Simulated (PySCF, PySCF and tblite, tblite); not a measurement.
# C3H4N2S: a path driven as rotation about a bond, and NMR exchange

Aim: the barrier and rate of rotation about a bond in C3H4N2S (`CS/N=C/C#N`), and what it does to NMR lines.

Programs: PySCF 2.14.0 with density-fitted response routines of our own, and tblite 0.8.0. All values are computed, except where a source is named. Atoms count from 0 throughout.

## 1. The starting structure

10 atoms, charge 0, multiplicity 1; geometry from: force field or distance geometry start.

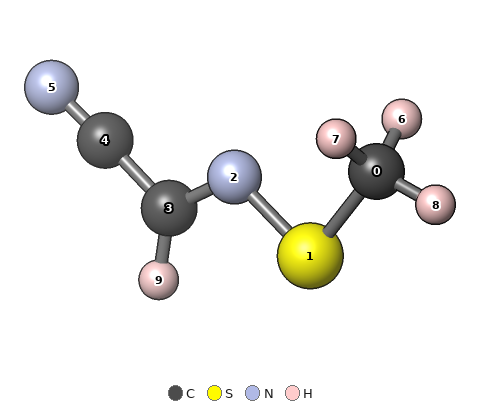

The starting geometry (carbon dark grey, sulfur yellow, nitrogen light blue, hydrogen pink), atoms numbered.

## 2. GFN2-xTB relaxation, start minimum

Job settings and geometry (Å):

```
{"job": {"xc": "GFN2-xTB", "basis": "xTB", "kind": "relax"}, "charge": 0, "multiplicity": 1}
C     -2.046900     0.345400    -0.222500
S     -0.925500    -1.049700    -0.059600
N      0.408500    -0.031000     0.058200
C      1.523500    -0.627700     0.188600
C      2.652900     0.251500     0.293800
N      3.585800     0.936600     0.359600
H     -2.004400     0.997800     0.655500
H     -1.808700     0.935800    -1.111100
H     -3.072600    -0.031100    -0.316500
H      1.696100    -1.722900     0.259300
```

On the command line:

```bash
$ OMP_NUM_THREADS=1 python ens_run.py task.json out
```

This one command runs the whole study; its stages follow in the order run.

Log:

```text
step      E/eV     max force
  0    -475.35837    1.999
  1    -475.44614    3.297
  2    -475.45911    3.231
  3    -475.52920    0.538
  4    -475.53749    0.328
  5    -475.54701    0.370
  6    -475.55693    0.331
  7    -475.56143    0.235
  8    -475.56796    0.224
  9    -475.57332    0.285
 10    -475.57710    0.191
 11    -475.57820    0.052
 12    -475.57833    0.024
 13    -475.57837    0.021
 14    -475.57842    0.029
 15    -475.57848    0.029
 16    -475.57853    0.022
 17    -475.57858    0.019
 18    -475.57862    0.018
 19    -475.57865    0.020
 20    -475.57869    0.022
 21    -475.57872    0.023
 22    -475.57874    0.014
 23    -475.57876    0.015
 24    -475.57877    0.013
 25    -475.57879    0.016
 26    -475.57880    0.014
 27    -475.57881    0.012
 28    -475.57882    0.011
 29    -475.57883    0.014
 30    -475.57885    0.022
 31    -475.57888    0.024
 32    -475.57891    0.015
 33    -475.57893    0.010
 34    -475.57894    0.008
 35    -475.57895    0.009
 36    -475.57895    0.005
 37    -475.57895    0.002
```

Gain 0.221 eV; displacement 0.08 Å root mean square.

## 3. Relaxed scan, rotation

Job settings and geometry (Å):

```
{"job": {"xc": "GFN2-xTB", "basis": "xTB", "coordinate": [["t", [4, 3, 2, 1], 0.5], ["t", [9, 3, 2, 1], 0.5]], "kind": "drive"}, "charge": 0, "multiplicity": 1}
C     -2.101629     0.391443    -0.229520
S     -0.978850    -1.028775    -0.058349
N      0.394235    -0.178192     0.059597
C      1.576339    -0.640517     0.202570
C      2.661403     0.251855     0.288118
N      3.573322     0.945124     0.362306
H     -2.018318     1.014326     0.654781
H     -1.825689     0.952137    -1.116290
H     -3.107783    -0.003536    -0.324945
H      1.835852    -1.699210     0.266991
```

Log:

```text
point  coordinate     E/eV
  0    104.100     -475.52753
  1    118.300     -475.38255
  2    133.400     -475.17731
  3    150.000     -475.13800
  4    166.700     -475.02336
  5    180.500     -475.13339
  6    195.000     -475.14439
  7    210.300     -475.13777
  8    226.500     -475.23438
  9    241.400     -475.40487
 10    255.700     -475.51763
 11    270.000     -475.55511
```

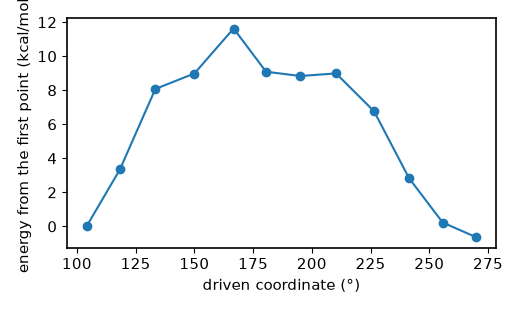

Energy along the scan.

## 4. Nudged elastic band, leg 1

Changed since step 3:

```diff
@@ -1,2 +1,2 @@
-{"job": {"xc": "GFN2-xTB", "basis": "xTB", "coordinate": [["t", [4, 3, 2, 1], 0.5], ["t", [9, 3, 2, 1], 0.5]], "kind": "drive"}, "charge": 0, "multiplicity": 1}
+{"job": {"xc": "GFN2-xTB", "basis": "xTB", "kind": "neb"}, "charge": 0, "multiplicity": 1}
 C     -2.101629     0.391443    -0.229520
```

Log:

```text
image   E - E0 / eV
  0       0.0000
  1       0.4732
  2       0.2368
  3       0.1226
  4       0.1174
  5       0.0847
  6       0.0236
```

The run did not converge, so its numbers are no properties of the molecule.

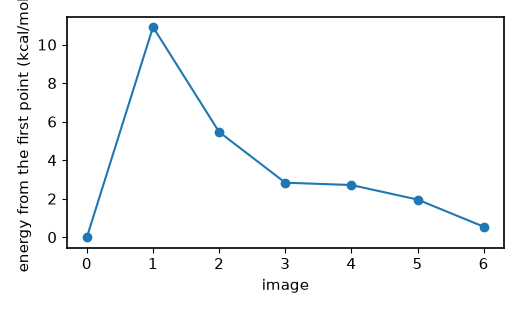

Energy along the band.

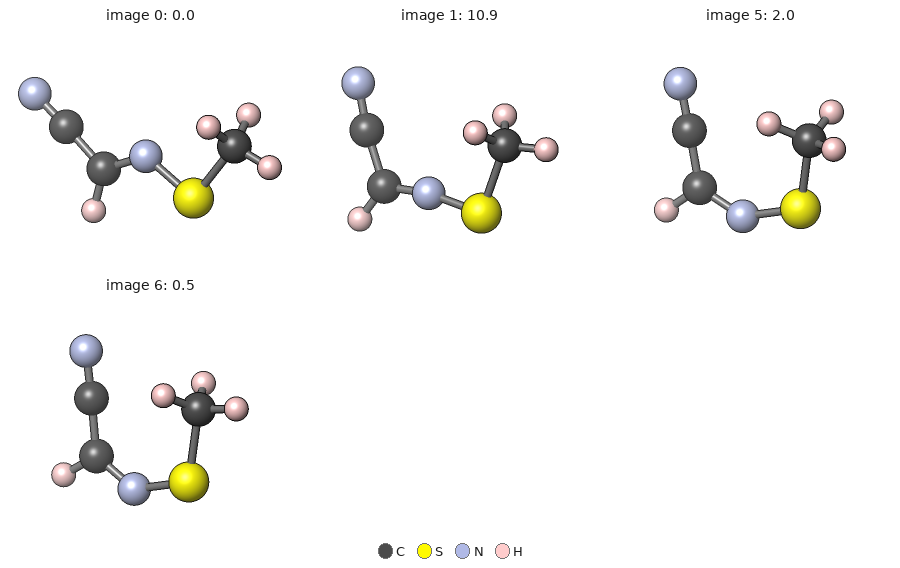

Images along the band, with energies in kcal/mol.

## 5. Saddle search, leg 1

Job settings and geometry (Å):

```
{"job": {"xc": "GFN2-xTB", "basis": "xTB", "kind": "saddle"}, "charge": 0, "multiplicity": 1}
C     -1.802588     0.675304    -0.298571
S     -1.206656    -0.873281     0.547468
N      0.327285    -0.892987     0.575082
C      1.587460    -0.908412     0.599019
C      2.223249     0.009257    -0.278242
N      2.576777     0.717065    -1.109905
H     -1.624190     1.532568     0.344470
H     -1.332204     0.795824    -1.262279
H     -2.869645     0.517123    -0.398153
H      2.120513    -1.572462     1.281111
```

Log:

```text
step      E/eV     max force
  0    -475.02336   0.6188
  1    -475.09070   0.4369
  2    -475.16923   0.9784
  3    -475.12847   0.4382
  4    -475.16376   0.4722
  5    -475.19726   0.4878
  6    -475.22690   0.4365
  7    -475.26075   0.3177
  8    -475.30265   0.3436
  9    -475.32127   0.2116
 10    -475.29845   0.3582
 11    -475.32277   0.1665
 12    -475.32355   0.1980
 13    -475.31339   0.1918
 14    -475.30248   0.2452
 15    -475.29278   0.2137
 16    -475.27877   0.2162
 17    -475.25344   0.2390
 18    -475.22627   0.2114
 19    -475.24337   0.4329
 20    -475.24135   0.1735
 21    -475.26563   0.1817
 22    -475.28914   0.1979
 23    -475.30912   0.1949
 24    -475.32501   0.2121
 25    -475.35425   0.3065
 26    -475.38259   0.2129
 27    -475.41645   0.2782
 28    -475.44473   0.2309
 29    -475.44483   0.4175
 30    -475.44050   0.1979
 31    -475.43624   0.1362
 32    -475.42726   0.1901
 33    -475.42748   0.1353
 34    -475.42010   0.3036
 35    -475.43058   0.1314
 36    -475.44346   0.1309
 37    -475.46550   0.1721
 38    -475.48350   0.1615
 39    -475.49574   0.2545
 40    -475.48179   0.3333
 41    -475.48730   0.2287
 42    -475.49967   0.2512
 43    -475.51004   0.1759
 44    -475.50969   0.2062
 45    -475.50793   0.3270
 46    -475.51042   0.0459
 47    -475.51049   0.0977
 48    -475.51052   0.0088
 49    -475.51050   0.0020
lowest wavenumbers (cm-1): -119.7 105.9 144.8 201.7 326.6 381.9
```

Point group Cs; 1 imaginary mode, 120i cm⁻¹, carried by H7, H8, H6. It was not shown to link both ends.

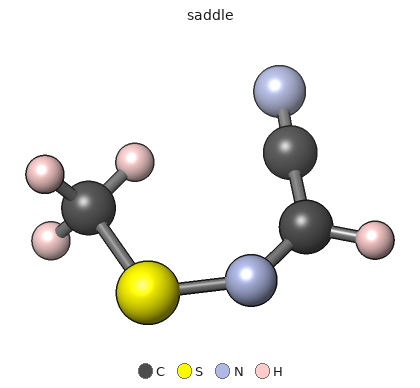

The saddle point.

## 6. Saddle search, leg 1

Job settings and geometry (Å):

```
{"job": {"xc": "GFN2-xTB", "basis": "xTB", "kind": "saddle"}, "charge": 0, "multiplicity": 1}
C     -1.802208     0.513418    -0.220575
S     -1.186638    -1.225114    -0.101957
N      0.318840    -0.932830     0.055251
C      1.575038    -0.925458     0.179420
C      2.135745     0.373708     0.260363
N      2.447996     1.477378     0.326084
H     -1.365631     1.073079     0.600839
H     -1.458750     0.923286    -1.165249
H     -2.883984     0.526920    -0.166983
H      2.219591    -1.804386     0.232808
```

Log:

```text
step      E/eV     max force
  0    -475.10579   0.1338
  1    -475.12342   0.2652
  2    -475.11402   0.1203
  3    -475.12430   0.1484
  4    -475.13184   0.1497
  5    -475.13791   0.3116
  6    -475.13450   0.0888
  7    -475.13768   0.0779
  8    -475.14098   0.0994
  9    -475.14299   0.1392
 10    -475.14331   0.0725
 11    -475.14357   0.0089
 12    -475.14357   0.0022
lowest wavenumbers (cm-1): -279.3 72.5 122.9 140.1 226.0 283.0
```

Point group Cs; 1 imaginary mode, 279i cm⁻¹, carried by N2. Steps downhill from it reached both ends.

At the saddle the angle S1–N2–C3 (177°) is nearly straight.

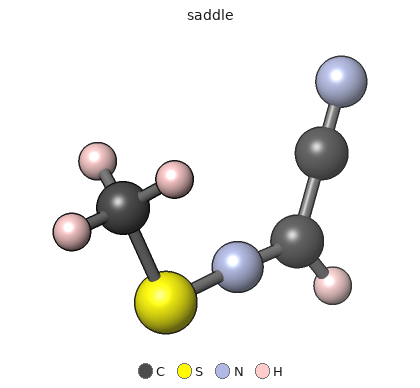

The saddle point.

## 7. Shieldings, start: revPBE/pcSseg-1

Job settings and geometry (Å):

```
{"job": {"kind": "nmr", "xc": "revPBE", "basis": "pcSseg-1", "pop": false}, "charge": 0, "multiplicity": 1}
C     -2.101629     0.391443    -0.229520
S     -0.978850    -1.028775    -0.058349
N      0.394235    -0.178192     0.059597
C      1.576339    -0.640517     0.202570
C      2.661403     0.251855     0.288118
N      3.573322     0.945124     0.362306
H     -2.018318     1.014326     0.654781
H     -1.825689     0.952137    -1.116290
H     -3.107783    -0.003536    -0.324945
H      1.835852    -1.699210     0.266991
```

Log:

```text
coarse grid: 9488 points
cycle   1  E = -624.0962355817  dE =  7.720e-01  |g| = 4.896e-01  |ddm| = 3.194e+00
cycle   2  E = -623.7966845001  dE =  2.996e-01  |g| = 1.178e+00  |ddm| = 1.703e+00
cycle   3  E = -624.1310785875  dE = -3.344e-01  |g| = 3.308e-01  |ddm| = 1.283e+00
cycle   4  E = -624.1549047972  dE = -2.383e-02  |g| = 8.117e-02  |ddm| = 2.819e-01
cycle   5  E = -624.1561991605  dE = -1.294e-03  |g| = 3.927e-02  |ddm| = 1.122e-01
cycle   6  E = -624.1564974584  dE = -2.983e-04  |g| = 1.548e-02  |ddm| = 4.161e-02
cycle   7  E = -624.1565534835  dE = -5.603e-05  |g| = 4.593e-03  |ddm| = 1.879e-02
cycle   8  E = -624.1565565913  dE = -3.108e-06  |g| = 2.866e-03  |ddm| = 7.524e-03
final grid: 88848 points
cycle   9  E = -624.1976280645  dE = -1.579e-05  |g| = 1.302e-02  |ddm| = 3.331e-02
cycle  10  E = -624.1974815336  dE =  1.465e-04  |g| = 2.827e-02  |ddm| = 3.190e-02
cycle  11  E = -624.1976601273  dE = -1.786e-04  |g| = 5.655e-03  |ddm| = 2.430e-02
cycle  12  E = -624.1976678569  dE = -7.730e-06  |g| = 8.511e-04  |ddm| = 5.287e-03
cycle  13  E = -624.1976680728  dE = -2.159e-07  |g| = 3.404e-04  |ddm| = 1.538e-03
cycle  14  E = -624.1976681049  dE = -3.213e-08  |g| = 9.980e-05  |ddm| = 4.926e-04
cycle  15  E = -624.1976681079  dE = -2.952e-09  |g| = 2.411e-05  |ddm| = 1.449e-04
cycle  16  E = -624.1976681080  dE = -8.731e-11  |g| = 1.660e-05  |ddm| = 2.694e-05
converged SCF energy = -624.1976681080

GIAO shielding tensors (ppm)
atom      isotropic    diamagn.    paramagn.     s11        s22        s33       span
  0 C      149.209     250.720    -101.511    120.582    147.483    179.561     58.979
  1 S      203.282    1056.074    -852.792    -78.650    159.967    528.527    607.177
  2 N     -150.310     332.242    -482.552   -529.647   -166.901    245.619    775.266
  3 C       62.284     249.076    -186.792    -29.661     88.305    128.209    157.870
  4 C       65.567     258.341    -192.773    -42.749    -39.461    278.912    321.661
  5 N      -45.763     340.742    -386.505   -189.097   -169.944    221.751    410.847
  6 H       28.706      30.281      -1.575     25.018     27.144     33.955      8.937
  7 H       28.707      30.303      -1.597     25.016     27.148     33.956      8.940
  8 H       29.637      28.742       0.895     26.223     26.823     35.866      9.643
  9 H       24.686      27.443      -2.757     21.945     24.565     27.548      5.603
```

It took 13 s on 1 thread of Intel Xeon Platinum 8488C, shared host; peak memory 0.55 GiB.

This run: HOMO -6.12 eV, LUMO -2.84 eV; dipole 4.60 D.

## 8. Shieldings, saddle of leg 1: revPBE/pcSseg-1

Job settings and geometry (Å):

```
{"job": {"kind": "nmr", "xc": "revPBE", "basis": "pcSseg-1", "pop": false}, "charge": 0, "multiplicity": 1}
C     -1.885744     0.528095    -0.208875
S     -1.177339    -1.176576    -0.090508
N      0.337041    -0.984717     0.061135
C      1.588737    -0.886863     0.187844
C      2.232213     0.371425     0.220821
N      2.751151     1.395845     0.247061
H     -1.657020     1.075160     0.699402
H     -1.464859     1.031709    -1.072457
H     -2.957768     0.410090    -0.322188
H      2.233588    -1.764170     0.277766
```

Log:

```text
coarse grid: 9488 points
cycle   1  E = -624.0657172906  dE =  8.772e-01  |g| = 5.206e-01  |ddm| = 3.235e+00
cycle   2  E = -623.7732692254  dE =  2.924e-01  |g| = 1.183e+00  |ddm| = 1.631e+00
cycle   3  E = -624.1014623263  dE = -3.282e-01  |g| = 3.687e-01  |ddm| = 1.257e+00
cycle   4  E = -624.1313235942  dE = -2.986e-02  |g| = 7.262e-02  |ddm| = 2.898e-01
cycle   5  E = -624.1322716014  dE = -9.480e-04  |g| = 3.957e-02  |ddm| = 1.092e-01
cycle   6  E = -624.1326250092  dE = -3.534e-04  |g| = 1.506e-02  |ddm| = 5.276e-02
cycle   7  E = -624.1326868045  dE = -6.180e-05  |g| = 4.101e-03  |ddm| = 2.138e-02
cycle   8  E = -624.1326908739  dE = -4.069e-06  |g| = 2.371e-03  |ddm| = 6.538e-03
final grid: 88848 points
cycle   9  E = -624.1731375126  dE =  1.172e-05  |g| = 1.586e-02  |ddm| = 3.707e-02
cycle  10  E = -624.1727521547  dE =  3.854e-04  |g| = 3.886e-02  |ddm| = 5.650e-02
cycle  11  E = -624.1731925120  dE = -4.404e-04  |g| = 7.342e-03  |ddm| = 4.620e-02
cycle  12  E = -624.1732070248  dE = -1.451e-05  |g| = 9.468e-04  |ddm| = 6.858e-03
cycle  13  E = -624.1732071711  dE = -1.464e-07  |g| = 6.679e-04  |ddm| = 1.297e-03
cycle  14  E = -624.1732072718  dE = -1.007e-07  |g| = 1.334e-04  |ddm| = 5.807e-04
cycle  15  E = -624.1732072745  dE = -2.642e-09  |g| = 7.827e-05  |ddm| = 1.380e-04
cycle  16  E = -624.1732072759  dE = -1.391e-09  |g| = 1.445e-05  |ddm| = 8.905e-05
cycle  17  E = -624.1732072759  dE = -5.821e-11  |g| = 1.426e-06  |ddm| = 1.941e-05
converged SCF energy = -624.1732072759

GIAO shielding tensors (ppm)
atom      isotropic    diamagn.    paramagn.     s11        s22        s33       span
  0 C      141.764     253.731    -111.967    109.397    132.637    183.259     73.862
  1 S      268.744    1055.637    -786.893    168.278    182.031    455.924    287.646
  2 N     -118.807     333.420    -452.227   -579.142   -146.298    369.019    948.161
  3 C       75.772     249.636    -173.864     12.682     81.366    133.267    120.584
  4 C       67.724     260.866    -193.142    -43.752    -33.371    280.296    324.048
  5 N      -31.216     341.532    -372.748   -174.745   -155.390    236.488    411.234
  6 H       28.935      31.928      -2.992     26.186     27.543     33.077      6.891
  7 H       28.943      31.944      -3.001     26.194     27.553     33.081      6.887
  8 H       30.011      30.001       0.010     27.334     27.384     35.314      7.980
  9 H       24.412      26.353      -1.941     20.709     25.016     27.511      6.801
```

It took 14 s on 1 thread of Intel Xeon Platinum 8488C, shared host; peak memory 0.56 GiB.

Key values: HOMO -5.96 eV, LUMO -2.63 eV; dipole 3.58 D.

## 9. Shieldings, end: revPBE/pcSseg-1

Job settings and geometry (Å):

```
{"job": {"kind": "nmr", "xc": "revPBE", "basis": "pcSseg-1", "pop": false}, "charge": 0, "multiplicity": 1}
C     -1.474382     0.280885    -0.491484
S     -1.170326     0.097014     1.305800
N      0.366463    -0.180313     1.601228
C      1.416235    -0.298603     0.882033
C      1.540396    -0.207992    -0.518327
N      1.679203    -0.138627    -1.657770
H     -0.911972     1.125768    -0.874952
H     -1.193645    -0.632064    -1.006302
H     -2.539496     0.459242    -0.589288
H      2.343632    -0.494490     1.413397
```

Log:

```text
coarse grid: 9488 points
cycle   1  E = -624.0958568654  dE =  7.902e-01  |g| = 4.867e-01  |ddm| = 3.209e+00
cycle   2  E = -623.8239672744  dE =  2.719e-01  |g| = 1.147e+00  |ddm| = 1.504e+00
cycle   3  E = -624.1253248504  dE = -3.014e-01  |g| = 3.441e-01  |ddm| = 1.165e+00
cycle   4  E = -624.1516743767  dE = -2.635e-02  |g| = 7.922e-02  |ddm| = 2.779e-01
cycle   5  E = -624.1528710821  dE = -1.197e-03  |g| = 3.629e-02  |ddm| = 9.494e-02
cycle   6  E = -624.1531232868  dE = -2.522e-04  |g| = 1.559e-02  |ddm| = 4.366e-02
cycle   7  E = -624.1531862522  dE = -6.297e-05  |g| = 2.649e-03  |ddm| = 1.940e-02
cycle   8  E = -624.1531862696  dE = -1.740e-08  |g| = 2.311e-03  |ddm| = 4.495e-03
final grid: 88848 points
cycle   9  E = -624.1938109531  dE = -2.607e-05  |g| = 1.276e-02  |ddm| = 3.547e-02
cycle  10  E = -624.1937054205  dE =  1.055e-04  |g| = 2.535e-02  |ddm| = 2.738e-02
cycle  11  E = -624.1938414631  dE = -1.360e-04  |g| = 5.484e-03  |ddm| = 1.916e-02
cycle  12  E = -624.1938479832  dE = -6.520e-06  |g| = 1.195e-03  |ddm| = 4.486e-03
cycle  13  E = -624.1938482873  dE = -3.040e-07  |g| = 5.289e-04  |ddm| = 1.388e-03
cycle  14  E = -624.1938483501  dE = -6.280e-08  |g| = 1.602e-04  |ddm| = 5.794e-04
cycle  15  E = -624.1938483539  dE = -3.839e-09  |g| = 9.555e-05  |ddm| = 2.192e-04
cycle  16  E = -624.1938483566  dE = -2.666e-09  |g| = 1.951e-05  |ddm| = 1.304e-04
cycle  17  E = -624.1938483567  dE = -1.421e-10  |g| = 2.457e-06  |ddm| = 2.865e-05
converged SCF energy = -624.1938483567

GIAO shielding tensors (ppm)
atom      isotropic    diamagn.    paramagn.     s11        s22        s33       span
  0 C      152.995     255.258    -102.263    140.183    144.105    174.697     34.514
  1 S      234.045    1056.219    -822.174     20.691    211.151    470.295    449.604
  2 N     -119.173     326.286    -445.460   -449.551   -195.172    287.203    736.753
  3 C       66.637     250.716    -184.080    -13.574     81.594    131.891    145.465
  4 C       64.377     262.550    -198.173    -51.147    -32.696    276.976    328.123
  5 N      -57.079     341.483    -398.563   -210.957   -162.770    202.489    413.446
  6 H       28.151      33.119      -4.968     24.361     27.174     32.916      8.555
  7 H       28.147      33.135      -4.988     24.359     27.183     32.899      8.540
  8 H       29.902      30.281      -0.379     26.768     27.498     35.441      8.672
  9 H       24.581      26.494      -1.913     21.471     25.904     26.368      4.897
```

It took 16 s on 1 thread of Intel Xeon Platinum 8488C, shared host; peak memory 0.57 GiB.

This run: HOMO -6.16 eV, LUMO -2.89 eV; dipole 1.71 D.

## 10. Kinetics and line shapes

Job settings and geometry (Å):

```
{"job": {"smiles": "CSN=CC#N", "charge": 0, "mult": 1, "motion": "rotation", "what": "imine", "atoms": [3, 2], "drives": [{"terms": [["t", [4, 3, 2, 1], 0.5], ["t", [9, 3, 2, 1], 0.5]], "by": 180, "n": 12}], "study": "path", "level": {"kind": "nmr", "xc": "revPBE", "basis": "pcSseg-1"}, "fields": [80, 200, 900], "first": 5, "seed": 121, "kind": "path"}, "charge": 0, "multiplicity": 1}
C     -2.101629     0.391443    -0.229520
S     -0.978850    -1.028775    -0.058349
N      0.394235    -0.178192     0.059597
C      1.576339    -0.640517     0.202570
C      2.661403     0.251855     0.288118
N      3.573322     0.945124     0.362306
H     -2.018318     1.014326     0.654781
H     -1.825689     0.952137    -1.116290
H     -3.107783    -0.003536    -0.324945
H      1.835852    -1.699210     0.266991
```

Log:

```text
stationary points (kcal/mol above the start)
  n  kind          group   xTB      DFT    lowest mode
  0  minimum      Cs       0.00     0.00      34.8
  1  saddle       Cs      10.04    15.37    -279.3
  2  minimum      Cs       0.54     0.50      98.9

GFN2-xTB energies: T/K, barrier G, reaction G (kcal/mol), k forward, k back (1/s)
 150.00     9.55     0.96      0.038      0.946
 200.00     9.60     1.02        135   1.77e+03
 250.00     9.66     1.09   1.88e+04   1.67e+05
 298.15     9.72     1.15   4.63e+05    3.2e+06
 350.00     9.80     1.21   5.52e+06   3.13e+07
 400.00     9.89     1.26   3.31e+07   1.61e+08
 500.00    10.07     1.36   4.12e+08   1.61e+09

revPBE/pcSseg-1 + D3(BJ) energies: T/K, barrier G, reaction G (kcal/mol), k forward, k back (1/s)
 150.00    14.88     0.91   6.46e-10   1.39e-08
 200.00    14.93     0.98   0.000201    0.00236
 250.00    14.99     1.04      0.408       3.34
 298.15    15.06     1.10         57        367
 350.00    15.14     1.16   2.58e+03   1.38e+04
 400.00    15.22     1.22   4.03e+04   1.87e+05
 500.00    15.41     1.31   1.92e+06    7.2e+06
```

Barriers by level (kcal/mol; entropies in cal/(mol K)). Zero-point and thermal terms come from xTB in every row. ΔG‡ leaves symmetry out; the rate counts one path; effective ΔG‡, where given, is the barrier that would give that rate by Eyring's equation alone:

```tsv
level	ΔE‡	with zero-point	ΔH‡	ΔS‡	ΔG‡ (298 K)	ΔE of reaction	k at 298 K (1/s)	effective ΔG‡
GFN2-xTB	10.04	9.48	9.19	-1.8	9.72	0.54	4.6e+05	9.72
revPBE/pcSseg-1 + D3(BJ)	15.37	14.81	14.52	-1.8	15.06	0.50	57	15.06
```

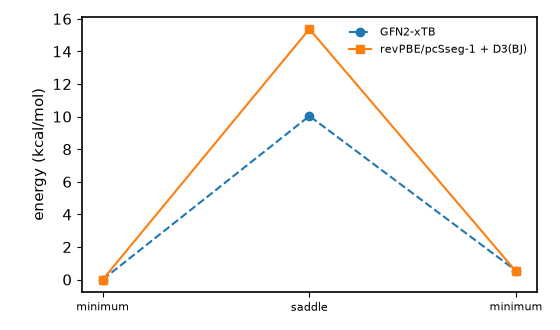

The xTB stationary points, at both levels.

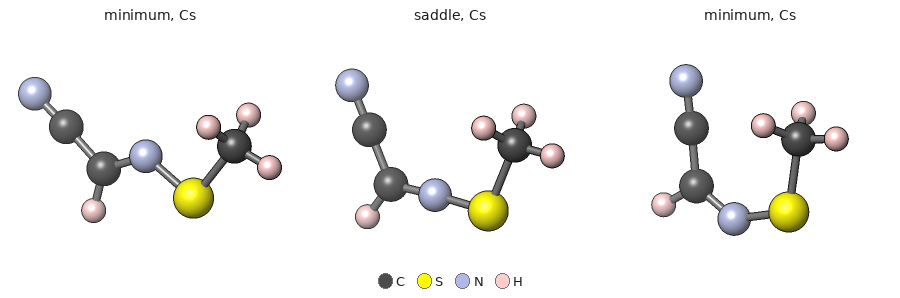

The stationary points in order.

Sites that the driver pairs across this motion, and where their lines would merge (no couplings; faster rotations or exchange between molecules can average them sooner):

```tsv
nucleus	sites: shielding (ppm)	proton frequency (MHz)	spread (Hz)	coalescence (K)	lines at 298 K
¹⁵N	N2: -150.3; N2 (end): -119.2	900	2841	337	–
¹⁵N	N5: -45.8; N5 (end): -57.1	900	1033	322	–
¹³C	C3: 62.3; C3 (end): 66.6	900	985	321	–
¹³C	C0: 149.2; C0 (end): 153.0	900	857	319	–
¹³C	C4: 65.6; C4 (end): 64.4	900	269	304	–
¹H	H6, H7, H8: 29.02; H6, H7, H8 (end): 28.73	900	255	303	–
¹H	H9: 24.69; H9 (end): 24.58	900	94	291	–
```

Rows that set an atom against itself at the end compare its shielding in the two forms.

## 11. Summary of results

| quantity | value |
| --- | --- |
| barrier (revPBE/pcSseg-1 + D3(BJ)) | ΔE‡ 15.4, ΔG‡(298 K) 15.1 kcal/mol |
| barrier (GFN2-xTB) | ΔE‡ 10.0 kcal/mol |
| rate at 298 K | 57 s⁻¹ |
| end of the path | 0.5 kcal/mol from the start |
| stages that failed or stayed incomplete | 1 |

What this shows: The saddle has a nearly straight angle, S1–N2–C3 (177°), which it lacks at the start: the motion passes through an in-plane inversion or a T-shaped form rather than a plain rotation or pyramidal inversion. DFT puts the top 15.4 kcal/mol above the start (xTB: 10.0); the rate from the DFT barrier is 57 s⁻¹ at 298 K. An error of 1.4 kcal/mol changes that rate tenfold.
